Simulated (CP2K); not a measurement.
**NO+ (SMILES N#[O+]) at HF/3-21G**

What is the vertical singlet–triplet gap of NO+ at HF/3-21G? 

The calculation is run with CP2K 2026.2.

12 further runs of the same task are left out: 10 that didn't finish, 2 set aside as unsound or not needed.

### 1 The molecule

The species is NO+ (2 atoms), meant as a singlet with charge +1. SMILES: `N#[O+]`. The bond length is the measured one.

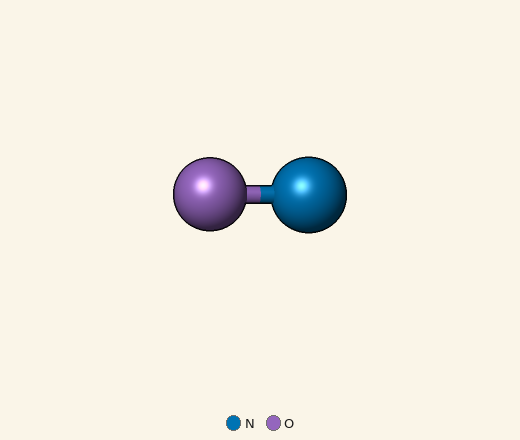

Viewed from a chosen angle; nitrogen blue, oxygen purple.

### 2 A single-point energy at HF/3-21G

Contents of molecule.xyz:

```xyz
2

N      0.000000     0.000000     0.000000
O      0.000000     0.000000     1.063220
```

Contents of molecule.inp:

```
&GLOBAL
  PROJECT molecule
  RUN_TYPE ENERGY
  PRINT_LEVEL MEDIUM
&END GLOBAL

&FORCE_EVAL
  METHOD QS
  &DFT
    BASIS_SET_FILE_NAME ./3_21g.basis
    POTENTIAL_FILE_NAME POTENTIAL
    CHARGE 1
    &QS
      METHOD GAPW
      EPS_DEFAULT 1.0E-10
    &END QS
    &MGRID
      CUTOFF 280
      REL_CUTOFF 50
      NGRIDS 4
    &END MGRID
    &POISSON
      PERIODIC NONE
      POISSON_SOLVER MULTIPOLE
    &END POISSON
    &SCF
      SCF_GUESS ATOMIC
      EPS_SCF 1.0E-06
      MAX_SCF 30
      &OT
        MINIMIZER DIIS
        PRECONDITIONER FULL_ALL
      &END OT
      &OUTER_SCF
        EPS_SCF 1.0E-06
        MAX_SCF 8
      &END OUTER_SCF
    &END SCF
    &XC
      &XC_FUNCTIONAL NONE
      &END XC_FUNCTIONAL
      &HF
        FRACTION 1
        &SCREENING
          EPS_SCHWARZ 1.0E-10
        &END SCREENING
        &MEMORY
          MAX_MEMORY 1050
        &END MEMORY
      &END HF
    &END XC
    &PRINT
      &MOMENTS
        PERIODIC F
        REFERENCE COM
        MAX_MOMENT 1
      &END MOMENTS
      &MO_CUBES
        NLUMO 3
        NHOMO -1
        WRITE_CUBE F
      &END MO_CUBES
      &LOWDIN ON
      &END LOWDIN
      &HIRSHFELD OFF
      &END HIRSHFELD
      &MO_MOLDEN ON
        NDIGITS 8
        NLUMO 3
      &END MO_MOLDEN
    &END PRINT
  &END DFT
  &SUBSYS
    &CELL
      ABC 7 7 8.1
      PERIODIC NONE
    &END CELL
    &TOPOLOGY
      COORD_FILE_NAME molecule.xyz
      COORD_FILE_FORMAT XYZ
      &CENTER_COORDINATES
      &END CENTER_COORDINATES
    &END TOPOLOGY
    &KIND N
      BASIS_SET 3-21G
      POTENTIAL ALL
      LEBEDEV_GRID 194
      RADIAL_GRID 100
    &END KIND
    &KIND O
      BASIS_SET 3-21G
      POTENTIAL ALL
      LEBEDEV_GRID 194
      RADIAL_GRID 100
    &END KIND
  &END SUBSYS
&END FORCE_EVAL
```

Run with:

```
$ OMP_NUM_THREADS=1 cp2k.psmp -i molecule.inp -o molecule.out
```

Standard output:

```text
CP2K| version string:                                       CP2K version 2026.2
[...]
 GLOBAL| Method name                                                        CP2K
[...]
 GLOBAL| Run type                                                         ENERGY
[...]
 DFT| Spin restricted Kohn-Sham (RKS) calculation                            RKS
 DFT| Multiplicity                                                             1
[...]
 DFT| Charge                                                                   1
[...]
 QS| Method:                                                                GAPW
[...]
 QS| Density cutoff [a.u.]:                                                140.0
[...]
 QS| Relative density cutoff [a.u.]:                                        25.0
[...]
                             - Atoms:                                          2
[...]
                             - Spherical basis functions:                     18
[...]
 Number of electrons:                                                         14
[...]
     1 OT DIIS     0.15E+00    0.2     0.82084349      -119.1915747627 -1.19E+02
[...]
    27 OT DIIS     0.15E+00    0.1     0.00000093      -128.1329582072 -1.49E-10
  *** SCF run converged in    27 steps ***
[...]
  Overlap energy of the core charge distribution:               0.00000365039750
  Self energy of the core charge distribution:               -120.70969697105313
  Core Hamiltonian energy:                                    -14.46463818096202
  Hartree energy:                                              24.22532021955785
  Exchange-correlation energy:                                  0.00000000000000
  Hartree-Fock Exchange energy:                               -14.22268056854740
[...]
                     Mulliken Population Analysis
 #  Atom  Element  Kind  Atomic population                           Net charge
       1     N        1          6.081579                              0.918421
       2     O        2          7.918421                              0.081579
 # Total charge                             14.000000                  1.000000
[...]
  Dipole moment [Debye]
    X=  0.8800823E-05 Y=  0.2875461E-06 Z= -0.9283312E+00  Total=      0.9283312
[...]
 HOMO - LUMO gap [eV] :   22.662867
 ENERGY| Total FORCE_EVAL ( QS ) energy [hartree]           -128.132958207166581
[...]
```

It took 3.6 s on 1 thread of Arm Neoverse V1, shared host; peak memory 0.28 GiB.

### 3 The triplet at the same level

molecule.xyz is that of step 2.

Contents of qs.inp:

```
&global
 project qs
 run_type ENERGY
 print_level MEDIUM
&end global
&force_eval
 method Quickstep
 &dft
  basis_set_file_name ./3_21g.basis
  potential_file_name POTENTIAL
  charge 1
  multiplicity 3
  lsd T
  &qs
   method GAPW
   eps_default 1.0E-10
  &end qs
  &mgrid
   cutoff 280
   rel_cutoff 50
   ngrids 4
  &end mgrid
  &poisson
   periodic NONE
   poisson_solver MULTIPOLE
  &end poisson
  &scf
   scf_guess ATOMIC
   eps_scf 1.0E-06
   max_scf 40
   &ot
    minimizer CG
    preconditioner FULL_SINGLE_INVERSE
    linesearch 3PNT
   &end ot
   &outer_scf
    eps_scf 1.0E-06
    max_scf 10
   &end outer_scf
  &end scf
  &xc
   &xc_functional NONE
   &end xc_functional
   &hf
    fraction 1
    &screening
     eps_schwarz 1.0E-10
    &end screening
    &memory
     max_memory 1050
    &end memory
   &end hf
  &end xc
  &print
   &moments
    periodic F
    reference COM
    max_moment 1
   &end moments
   &mo_cubes
    nlumo 5
    nhomo -1
    write_cube F
   &end mo_cubes
   &lowdin ON
   &end lowdin
   &hirshfeld OFF
   &end hirshfeld
   &mo_molden ON
    ndigits 8
    nlumo 5
   &end mo_molden
  &end print
 &end dft
 &subsys
  &cell
   abc 7 7 8.1
   periodic NONE
  &end cell
  &topology
   coord_file_name molecule.xyz
   coord_file_format XYZ
   &center_coordinates
   &end center_coordinates
  &end topology
  &kind N
   basis_set 3-21G
   potential ALL
   lebedev_grid 194
   radial_grid 100
  &end kind
  &kind O
   basis_set 3-21G
   potential ALL
   lebedev_grid 194
   radial_grid 100
  &end kind
 &end subsys
&end force_eval
```

Run with:

```
$ OMP_NUM_THREADS=1 cp2k.psmp qs.inp > qs.out
```

Standard output:

```text
CP2K| version string:                                       CP2K version 2026.2
[...]
 GLOBAL| Method name                                                        CP2K
[...]
 GLOBAL| Run type                                                         ENERGY
[...]
 DFT| Spin unrestricted (spin-polarized) Kohn-Sham calculation               UKS
 DFT| Multiplicity                                                             3
[...]
 DFT| Charge                                                                   1
[...]
 QS| Method:                                                                GAPW
[...]
 QS| Density cutoff [a.u.]:                                                140.0
[...]
 QS| Relative density cutoff [a.u.]:                                        25.0
[...]
                             - Atoms:                                          2
[...]
                             - Spherical basis functions:                     18
[...]
 Number of electrons:                                                          8
[...]
     1 OT CG       0.64E-01    0.3     0.86078588      -116.7419346809 -1.17E+02
[...]
    28 OT CG       0.27E-01    0.1     0.00000086      -127.9105266765 -1.42E-11
  *** SCF run converged in    28 steps ***
[...]
  Overlap energy of the core charge distribution:               0.00000365039750
  Self energy of the core charge distribution:               -120.70969697105313
  Core Hamiltonian energy:                                    -13.67852211545346
  Hartree energy:                                              23.73556900476558
  Exchange-correlation energy:                                  0.00000000000000
  Hartree-Fock Exchange energy:                               -14.44470878043800
[...]
                     Mulliken Population Analysis
 #  Atom  Element  Kind  Atomic population (alpha,beta) Net charge  Spin moment
       1     N        1         4.130575     1.904639     0.964786     2.225936
       2     O        2         3.869425     4.095361     0.035214    -0.225936
 # Total charge and spin        8.000000     6.000000     1.000000     2.000000
[...]
  Dipole moment [Debye]
    X=  0.2343175E-05 Y=  0.7429162E-05 Z= -0.2430646E+01  Total=      2.4306463
[...]
 HOMO - LUMO gap [eV] :   15.764978
 ENERGY| Total FORCE_EVAL ( QS ) energy [hartree]           -127.910526676476522
[...]
```

It took 1.8 min on 1 thread of Arm Neoverse V1, shared host; peak memory 0.29 GiB.

### 4 Outcome

Level: HF/3-21G.

```
                                        quantity          value
                           singlet: total energy  -128.13296 Eh
                            singlet: HOMO energy      -31.15 eV
                            singlet: LUMO energy       -8.48 eV
                          singlet: HOMO–LUMO gap       22.66 eV
                           triplet: total energy  -127.91053 Eh
     triplet: HOMO energy (highest over α and β)      -23.57 eV
      triplet: LUMO energy (lowest over α and β)      -13.35 eV
                                   triplet: ⟨S²⟩          2.254
vertical energy of the triplet above the singlet       6.053 eV
```

**Reading.** At this shape the triplet lies 6.05 eV (584 kJ/mol) above the singlet. ⟨S²⟩ (triplet) is 2.25 where a pure triplet has 2.00: the reference is spin-contaminated.
